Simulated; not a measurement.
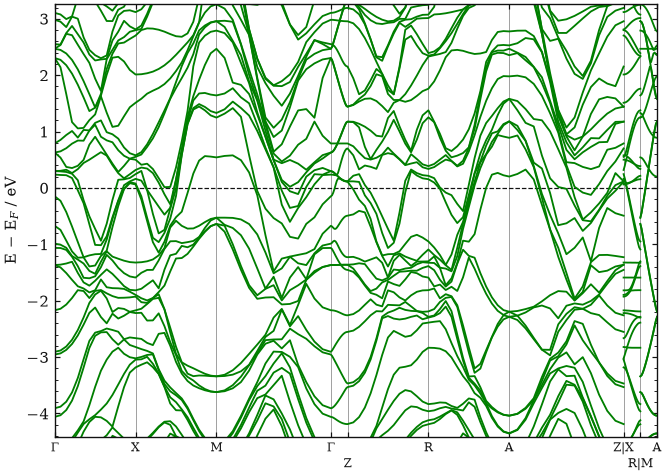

Band structure of Mo5Ru, space group P4/mmm (No. 123), 6 atoms in the cell. Level of theory: DFT PBE, scalar-relativistic, plane waves, PAW, no spin polarisation, 14×14×4 k mesh, 420 eV cutoff, Gaussian smearing of 0.1 eV. Energies are counted from the Fermi level.

A metal: bands cross the Fermi level along this path. Bands cross the Fermi level on every line of the path. At Γ the nearest levels lie 0.15 eV below and 0.24 eV above the Fermi level.

The structure is an invented one, so it need not be a known or stable phase.

Run time: the PBE single point behind this (6 atoms in its input) took 2.6 min of wall time on one thread of AMD EPYC (Zen 3), with a peak memory of 0.78 GiB. The host was shared, so the time is rough. The program was a development build.
